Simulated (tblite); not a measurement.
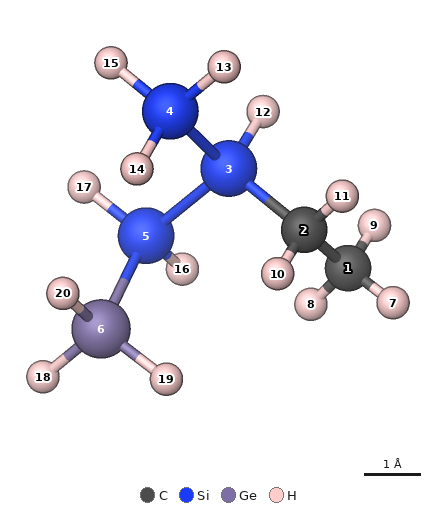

Starting structure of C2H14GeSi3. The picture is a ball-and-stick view, seen at a tilt.

Level of theory: GFN2-xTB geometry optimisation, gas phase in tblite 0.8.0.

```xyz
20

C    -1.9027   -1.7599   -0.0508
C    -1.0448   -0.9025   -0.9748
Si   -0.7524    0.7977   -0.2419
Si    0.4443    2.0133   -1.6926
Si    0.3631    0.6505    1.6837
Ge    2.3140   -0.5233    1.2983
H    -2.0805   -2.7460   -0.5222
H    -1.4043   -1.9070    0.9335
H    -2.8907   -1.2713    0.1125
H    -0.0608   -1.4030   -1.1057
H    -1.5383   -0.8018   -1.9545
H    -2.0582    1.4589   -0.0127
H    -0.2885    2.1213   -2.9460
H     1.7378    1.3345   -1.9135
H     0.6755    3.3526   -1.1198
H    -0.4552   -0.0576    2.6830
H     0.6837    2.0051    2.1677
H     3.1172   -0.6409    2.6240
H     1.9656   -1.9354    0.7844
H     3.1699    0.2254    0.2442
```

Where does the relaxation end?

Answer. The largest move after the best rigid fit is that of H20, 0.67 Å. By element the largest moves are H 0.67 Å, Ge 0.38 Å, Si 0.34 Å, C 0.23 Å. Some distances before and after: Si3–Si5 2.230 → 2.335 Å, Si3–Si4 2.239 → 2.324 Å, Ge6–H18 1.554 → 1.502 Å, C2–Si3 1.874 → 1.918 Å. Among the angles between lasting bonds that change: Si5–Ge6–H18 109.4° → 117.6°, H19–Ge6–H20 109.9° → 102.1°, H18–Ge6–H19 109.4° → 102.3°. The energy falls by 0.472 eV in 129 geometry steps. The run took 2.1 s on 1 thread of Arm Neoverse N1, on a shared host.

The structure at the end:

```xyz
20

C    -1.6822   -1.8043   -0.0384
C    -1.0158   -0.8482   -1.0181
Si   -0.7829    0.9165   -0.3041
Si    0.2828    2.2351   -1.8938
Si    0.3458    0.7049    1.7287
Ge    2.1527   -0.7711    1.5348
H    -1.8204   -2.7892   -0.4830
H    -1.0746   -1.9218    0.8593
H    -2.6584   -1.4273    0.2597
H    -0.0426   -1.2564   -1.3038
H    -1.6112   -0.8047   -1.9324
H    -2.1563    1.4081   -0.0457
H    -0.4417    2.3810   -3.1587
H     1.6054    1.7028   -2.2351
H     0.4940    3.5883   -1.3745
H    -0.4708    0.2500    2.8632
H     0.8927    1.9981    2.1629
H     3.0234   -0.9673    2.7435
H     1.8047   -2.1850    1.1591
H     3.1503   -0.3988    0.4733
```

After the run, drawn alike:

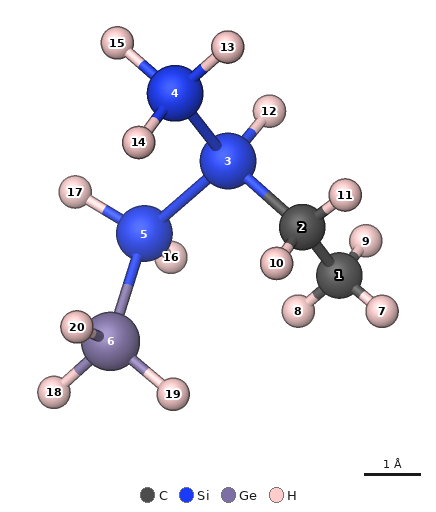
